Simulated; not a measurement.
**C: one candidate of a structure search**

Aim: relax a trial structure of C and see where it ends, then test the end with a random kick.

Program: an electronic-structure code. Level of theory: DFT PBE, scalar-relativistic, plane waves, PAW. These are calculated values, not measurements.

## Step 1: The structure to begin with

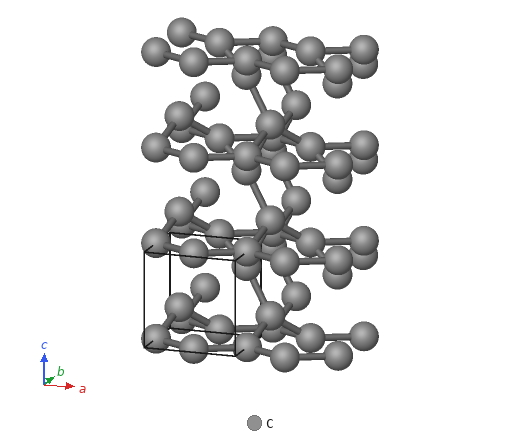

The starting structure, seen slightly off an axis (carbon grey). 2×2×3 cells are drawn. Atoms on the faces are drawn again on the opposite ones.

As a file:

```xyz
4
Lattice="2.6298 0.0000 0.0000 0.0000 2.9942 0.0000 -0.1280 0.0000 2.7216" Properties=species:S:1:pos:R:3 pbc="T T T"
C     2.1875    2.6950    2.0358
C     1.3149    0.4697    0.0000
C     0.3143    2.6950    0.6858
C     0.0000    1.3787    0.0000
```

A structure generator made this guess: 4-connected net of one element (P2, No. 3). The dimensions are guesses.

## Step 2: The guess as it stands, on a coarse mesh

input.yaml reads:

```yaml
crystal:
  lattice:
    - [2.62980019, 0.0, 0.0]
    - [0.0, 2.99415918, 0.0]
    - [-0.12804574, 0.0, 2.72162965]
  atoms:
    - { symbol: C, position: [0.868235, 0.90007, 0.748025] }
    - { symbol: C, position: [0.5, 0.15688002, 0.0] }
    - { symbol: C, position: [0.131765, 0.90007, 0.251975] }
    - { symbol: C, position: [0.0, 0.46047002, 0.0] }
basis:
  ecutwfc: 420
kpoints:
  mp_grid: { grid: [6, 6, 6] }
hamiltonian:
  xc: pbe
scf:
  occupations: { method: gaussian, width: 0.1 }
  lower_state_search: "off"
output:
  forces: true
  stress: true
  eigenvalues: true
```

Run with:

```console
> dft run input.yaml --threads 1 --pin off --max-ram 2560MiB --backend cpu --events-out ev --progress --plain --runs-dir out
```

What it wrote (excerpt; [...] marks lines left out):

```text
[...]
SCF converged after 7 iterations
Free energy (F): -993.103263 eV
[...]
E sigma→0 (E₀):  -993.101704 eV
Entropy (-TS):   -0.003118 eV (-0.780 meV/atom)
Fermi energy:    15.950477 eV
[...]
--- Forces (eV/Å), atoms counted from 1 ---
  atom   1  C     -0.90782179    -4.89378361    -3.08785444
  atom   2  C      0.00000000     5.97169201     0.00000000
  atom   3  C      0.90782179    -4.89378361     3.08785444
  atom   4  C      0.00000000     3.81592417     0.00000000
[...]
--- Stress (GPa, compression-positive) ---
       49.006341       0.000000      55.334638
        0.000000     146.166689       0.000000
       55.334625       0.000000      66.980403
  P = ⅓ Tr σ = 87.3845 GPa (873.845 kbar)
--- Band table (eV; the first three rows and the last of 80) ---
  k-point 0: bands = ["-9.4372", "2.0325", "4.5031", "5.5024", "5.9135", "8.8672", "10.0286", "14.6226", "18.5592", "21.2595", "21.5528", "24.8981"]
[...]
```

Wall time 3.7 s (1 thread of Arm Neoverse V1, shared host); peak memory 0.27 GiB.

From the probe: pressure 87.4 GPa, largest force 5.97 eV/Å, gap on this mesh none (metal). A cheap, loose relaxation comes first.

## Step 3: Spin check on a coarse mesh

input.yaml reads:

```yaml
crystal:
  lattice:
    - [2.62980019, 0.0, 0.0]
    - [0.0, 2.99415918, 0.0]
    - [-0.12804574, 0.0, 2.72162965]
  atoms:
    - { symbol: C, position: [0.868235, 0.90007, 0.748025], spin: 1.0 }
    - { symbol: C, position: [0.5, 0.15688002, 0.0], spin: 1.0 }
    - { symbol: C, position: [0.131765, 0.90007, 0.251975], spin: 1.0 }
    - { symbol: C, position: [0.0, 0.46047002, 0.0], spin: 1.0 }
basis:
  ecutwfc: 420
kpoints:
  mp_grid: { grid: [6, 6, 6] }
hamiltonian:
  xc: pbe
scf:
  occupations: { method: gaussian, width: 0.1 }
  lower_state_search: "off"
output:
  forces: true
  stress: true
  eigenvalues: true
  populations: true
magnetization:
  spin_polarized: true
```

Run with:

```console
> dft run input.yaml --threads 1 --pin off --max-ram 2560MiB --backend cpu --events-out ev --progress --plain --runs-dir out
```

What it wrote (excerpt; [...] marks lines left out):

```text
[...]
SCF converged after 17 iterations
Magnetization: -0.0000 μB (8.0000 up, 8.0000 down)
Absolute magnetization: 0.0000 μB (∫|ρ↑−ρ↓|, with the PAW one-centre terms)
Spin contamination: 0.0000 ħ² per cell (⟨S²⟩ above its minimum at these occupations)
[...]
--- Band table (eV; the first three rows and the last of 160) ---
  k-point 0 ↑: bands = ["-9.4372", "2.0325", "4.5031", "5.5024", "5.9134", "8.8672", "10.0286", "14.6225", "18.5592", "21.2595", "21.5528", "24.8981", "25.1043", "25.1743"]
[...]
--- Löwdin populations: 4 sites ---
  site symbol       q [e]    m [muB]
     0      C      3.9396    -0.0000
     1      C      3.9654    -0.0000
     2      C      3.9396    -0.0000
     3      C      4.0294     0.0000
  spilling = 0.007873 (of n_electrons = 16.000000)
```

It took 12 s on 1 thread of Arm Neoverse V1, shared host; peak memory 0.29 GiB.

Per atom:

| atom | Löwdin electrons |
| --- | --- |
| C1 | 3.94 |
| C2 | 3.97 |
| C3 | 3.94 |
| C4 | 4.03 |

The same cell is solved with trial moments on C. The largest site moment that stays is 0.00 μB and the cell's total 0.00 μB. The workflow keeps spin only above 0.25 μB on a site, so the next run goes without spin.

(Part 1 of 4 ends here.)
